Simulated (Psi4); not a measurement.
## BSiH3: field calculation (part 1 of 2)

System: BSiH3, multiplicity 3.
Method: REMP2/def2-TZVP, UHF, sfX2C, in an applied electric field (Psi4 1.11).

The geometry comes from this level: GFN2-xTB.

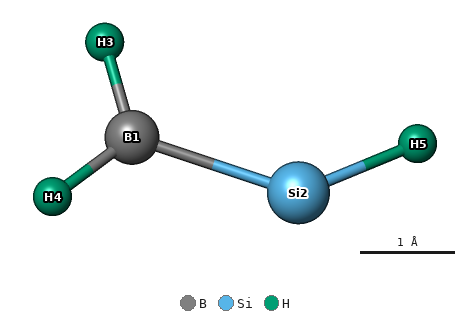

*The structure (ball-and-stick view, seen at a tilt; atoms are numbered from 1 in the order of the input).*

## The input (bh3si.py)
```python
import psi4

psi4.set_memory(1600000000)
psi4.set_num_threads(1)
psi4.core.set_output_file('bh3si.out', False)

geom = psi4.geometry("""
0 3
B     -0.206730    -0.708170     0.126670
Si     0.760780     0.829450    -0.350440
H     -1.303690    -0.620750     0.549520
H      0.263590    -1.779740     0.010050
H      0.486040     2.279200    -0.335800
symmetry c1
no_reorient
no_com
""")

psi4.set_options({
    'reference': 'uhf',
    'scf_type': 'cd',
    'freeze_core': True,
    'cc_type': 'conv',
    'perturb_h': True,
    'perturb_with': 'dipole',
    'perturb_dipole': [0.0, 0.02, 0.0],
    'relativistic': 'x2c',
})

e_tot = psi4.energy('remp2/def2-TZVP')
print(f'total energy {e_tot:.8f} hartree = {e_tot * 27.211386:.5f} eV')
for k, v in sorted(psi4.core.scalar_variables().items()):
    print(f'{k:45s} {v:18.10f}')
```

Run on 1 thread of Intel Xeon (Granite Rapids), 192 GiB of memory available, shared host.

Launched with:
```bash
python bh3si.py
```

## Log
```
Relativistic analytic gradients are not implemented yet, re-routing to finite differences.

   => Loading Basis Set <=

    Name: DEF2-TZVP
    Role: ORBITAL
    Keyword: BASIS

         ---------------------------------------------------------
                                   SCF
                              UHF Reference
                        1 Threads,   1525 MiB Core
         ---------------------------------------------------------

  ==> Geometry <==

    Molecular point group: c1
    Full point group: C1

    Geometry (in Angstrom), charge = 0, multiplicity = 3:

       Center              X                  Y                   Z               Mass
    ------------   -----------------  -----------------  -----------------  -----------------
         B           -0.206730000000    -0.708170000000     0.126670000000    11.009305360000
         SI           0.760780000000     0.829450000000    -0.350440000000    27.976926534650
         H           -1.303690000000    -0.620750000000     0.549520000000     1.007825032230
         H            0.263590000000    -1.779740000000     0.010050000000     1.007825032230
         H            0.486040000000     2.279200000000    -0.335800000000     1.007825032230

  Running in c1 symmetry.

  Rotational constants: A =      3.81904  B =      0.32490  C =      0.29943 [cm^-1]
  Rotational constants: A = 114491.80555  B =   9740.25586  C =   8976.58460 [MHz]
  Nuclear repulsion =   36.461010222260732

  Charge       = 0
  Multiplicity = 3
  Electrons    = 22
  Nalpha       = 12
  Nbeta        = 10

  ==> Algorithm <==

  SCF Algorithm Type is CD.
  DIIS enabled.
  MOM disabled.
  Fractional occupation disabled.
  Guess Type is SAD.
  Energy threshold   = 1.00e-08
  Density threshold  = 1.00e-08
  Integral threshold = 1.00e-12

  ==> Primary Basis <==

  Basis Set: DEF2-TZVP
    Blend: DEF2-TZVP
    Number of shells: 36
    Number of basis functions: 86
    Number of Cartesian functions: 96
    Spherical Harmonics?: true
    Max angular momentum: 3

   => Loading Basis Set <=

    Name: (DEF2-TZVP AUX)
    Role: DECON
    Keyword: BASIS_RELATIVISTIC

  ==> Integral Setup <==

  ==> CDJK: Cholesky-decomposed J/K Matrices <==

    J tasked:                     Yes
    K tasked:                     Yes
    wK tasked:                     No
    Integrals threads:              1
    Memory [MiB]:                1144
    Algorithm:                   Core
    Integral Cache:              NONE
    Schwarz Cutoff:             1E-12
    Cholesky tolerance:      1.00E-04
    No. Cholesky vectors:         375

 OEINTS: Using relativistic (X2C) overlap, kinetic, and potential integrals.
  Perturbing V by 0.020000 mu(y).

  perturb_with = DIPOLE         ------------------------------------------------------------
         Spin-Free X2C Integrals at the One-Electron Level (SFX2C-1e)
         ------------------------------------------------------------

  ==> X2C Options <==

    Computational Basis: DEF2-TZVP
    X2C Basis: (DEF2-TZVP AUX)
    The X2C Hamiltonian will be computed in the X2C Basis

    Perturbing V by 0.020000 mu(y).

    Comparing only 86 out of 133 elements of H_Dirac

    The 1-norm of |H_X2C - H_Dirac| is: 54.744887437481

    WARNING: The X2C and Dirac Hamiltonians have substatially different eigenvalues!
             This is probably caused by the recontraction of the basis set.

  Minimum eigenvalue in the overlap matrix is 1.0244093090E-03.
  Reciprocal condition number of the overlap matrix is 1.7263184597E-04.
    Using symmetric orthogonalization.

  ==> Pre-Iterations <==

  SCF Guess: Superposition of Atomic Densities via on-the-fly atomic UHF (no occupation information).

   -------------------------
    Irrep   Nso     Nmo
   -------------------------
     A         86      86
   -------------------------
    Total      86      86
   -------------------------

  ==> Iterations <==

                        Total Energy        Delta E     RMS |[F,P]|

   @UHF iter SAD:  -314.99255406148831   -3.14993e+02   0.00000e+00
   @UHF iter   1:  -315.77862171694454   -7.86068e-01   2.75501e-03 DIIS/ADIIS
   @UHF iter   2:  -315.82364515687112   -4.50234e-02   9.94597e-04 DIIS/ADIIS
   @UHF iter   3:  -315.83214919238600   -8.50404e-03   4.00840e-04 DIIS/ADIIS
   @UHF iter   4:  -315.83597460687184   -3.82541e-03   1.81834e-04 DIIS/ADIIS
   @UHF iter   5:  -315.83684867186173   -8.74065e-04   1.01340e-04 DIIS/ADIIS
   @UHF iter   6:  -315.83723153468543   -3.82863e-04   4.11712e-05 DIIS
   @UHF iter   7:  -315.83729573921056   -6.42045e-05   1.07760e-05 DIIS
   @UHF iter   8:  -315.83729858062543   -2.84141e-06   3.65875e-06 DIIS
   @UHF iter   9:  -315.83729889259280   -3.11967e-07   1.18849e-06 DIIS
   @UHF iter  10:  -315.83729892059949   -2.80067e-08   3.99635e-07 DIIS
   @UHF iter  11:  -315.83729892391869   -3.31920e-09   1.17864e-07 DIIS
   @UHF iter  12:  -315.83729892417784   -2.59149e-10   3.50651e-08 DIIS
   @UHF iter  13:  -315.83729892419996   -2.21121e-11   1.17367e-08 DIIS
   @UHF iter  14:  -315.83729892420234   -2.38742e-12   4.37395e-09 DIIS
  Energy and wave function converged.

  ==> Post-Iterations <==

   @Spin Contamination Metric:   1.229552051E-02
   @S^2 Expected:                2.000000000E+00
   @S^2 Observed:                2.012295521E+00
   @S   Expected:                1.000000000E+00
   @S   Observed:                1.000000000E+00

    Orbital Energies [Eh]
    ---------------------

    Alpha Occupied:

       1A    -68.982688     2A     -7.609024     3A     -6.185612
       4A     -4.274038     5A     -4.272777     6A     -4.263126
       7A     -0.786382     8A     -0.656856     9A     -0.513012
      10A     -0.479331    11A     -0.362910    12A     -0.343744

    Alpha Virtual:

      13A      0.064151    14A      0.083634    15A      0.104959
      16A      0.153368    17A      0.203292    18A      0.225801
      19A      0.229120    20A      0.243168    21A      0.275626
      22A      0.279027    23A      0.310798    24A      0.315269
      25A      0.317492    26A      0.393944    27A      0.394823
      28A      0.464321    29A      0.469807    30A      0.560318
      31A      0.616261    32A      0.636237    33A      0.677699
      34A      0.740614    35A      0.764026    36A      0.784426
      37A      0.914573    38A      0.962775    39A      0.974138
      40A      1.114294    41A      1.136756    42A      1.152515
      43A      1.158161    44A      1.163781    45A      1.169802
      46A      1.185596    47A      1.189251    48A      1.196542
      49A      1.254628    50A      1.320166    51A      1.334553
      52A      1.373143    53A      1.449606    54A      1.556257
      55A      1.566143    56A      1.687128    57A      1.775151
      58A      1.829731    59A      1.887555    60A      1.991545
      61A      2.014443    62A      2.056175    63A      2.106949
      64A      2.155814    65A      2.168041    66A      2.194657
      67A      2.250790    68A      2.270198    69A      2.377162
      70A      2.522694    71A      2.551529    72A      2.637848
      73A      2.702856    74A      2.772062    75A      2.843940
      76A      3.061448    77A      3.120785    78A      3.199118
      79A      3.301664    80A      3.351413    81A      3.660260
      82A      6.568588    83A      6.639835    84A      6.937989
      85A     11.013530    86A     15.150331

    Beta Occupied:

       1A    -68.971674     2A     -7.607530     3A     -6.171473
       4A     -4.256927     5A     -4.247414     6A     -4.247212
       7A     -0.718233     8A     -0.617668     9A     -0.494234
      10A     -0.458821

    Beta Virtual:

      11A      0.002775    12A      0.021465    13A      0.100295
      14A      0.117326    15A      0.134344    16A      0.185187
      17A      0.220041    18A      0.235686    19A      0.274280
      20A      0.279093    21A      0.303052    22A      0.331133
      23A      0.355166    24A      0.367138    25A      0.369796
      26A      0.436244    27A      0.444641    28A      0.489686
      29A      0.499598    30A      0.578026    31A      0.625474
      32A      0.658435    33A      0.694912    34A      0.763935
      35A      0.782676    36A      0.807109    37A      0.924772
      38A      0.969275    39A      0.977681    40A      1.123595
      41A      1.181191    42A      1.186095    43A      1.187935
      44A      1.196899    45A      1.208107    46A      1.214117
      47A      1.222307    48A      1.244992    49A      1.277522
      50A      1.338441    51A      1.367892    52A      1.417175
      53A      1.474039    54A      1.593890    55A      1.598297
      56A      1.704104    57A      1.780491    58A      1.847208
      59A      1.893249    60A      2.000551    61A      2.020549
      62A      2.062885    63A      2.112859    64A      2.167050
      65A      2.172753    66A      2.201019    67A      2.261520
      68A      2.277069    69A      2.383421    70A      2.532715
      71A      2.558528    72A      2.642598    73A      2.707522
      74A      2.775423    75A      2.851126    76A      3.066559
      77A      3.124830    78A      3.200781    79A      3.303221
      80A      3.353263    81A      3.662798    82A      6.592719
      83A      6.659318    84A      6.946862    85A     11.030961
      86A     15.151862

    Final Occupation by Irrep:
              A
    DOCC [    10 ]
    SOCC [     2 ]
    NA   [    12 ]
    NB   [    10 ]

  @UHF Final Energy:  -315.83729892420234

   => Energetics <=

    Nuclear Repulsion Energy =             36.4610102222607324
    One-Electron Energy =                -508.0759322786636858
    Two-Electron Energy =                 155.7776231322006026
    Total Energy =                       -315.8372989242024005

  UHF NO Occupations:
  HONO-2 :   10  A 1.9945319
  HONO-1 :   11  A 1.0000000
  HONO-0 :   12  A 1.0000000
  LUNO+0 :   13  A 0.0054681
  LUNO+1 :   14  A 0.0004195
  LUNO+2 :   15  A 0.0001582
  LUNO+3 :   16  A 0.0001070

Computation Completed

Properties will be evaluated at   0.000000,   0.000000,   0.000000 [a0]

Properties computed using the SCF density matrix

 Multipole Moments:

 ------------------------------------------------------------------------------------
     Multipole            Electronic (a.u.)      Nuclear  (a.u.)        Total (a.u.)
 ------------------------------------------------------------------------------------

 L = 1.  Multiply by 2.5417464519 to convert [e a0] to [Debye]
 Dipole X            :        -17.2903956           17.1269847           -0.1634108
 Dipole Y            :        -15.9491200           15.0236251           -0.9254949
 Dipole Z            :          7.7290259           -7.6515767            0.0774492
 Magnitude           :                                                    0.9429965

 ------------------------------------------------------------------------------------

	total time  =          3 seconds =       0.05 minutes
   => Loading Basis Set <=

    Name: (DEF2-TZVP AUX)
    Role: DECON
    Keyword: BASIS_RELATIVISTIC

 MINTS: Wrapper to libmints.

   Calculation information:
      Number of threads:                 1
      Number of atoms:                   5
      Number of AO shells:              36
      Number of SO shells:              36
      Number of primitives:             65
      Number of atomic orbitals:        96
      Number of basis functions:        86

      Number of irreps:                  1
      Integral cutoff                 1.00e-12
      Number of functions per irrep: [  86 ]
```

Run time: the Psi4 run behind this (5 atoms in its input) took 13 s (wall time) on one thread of Intel Xeon 6975P-C (Granite Rapids). The machine was shared, so the time is rough.
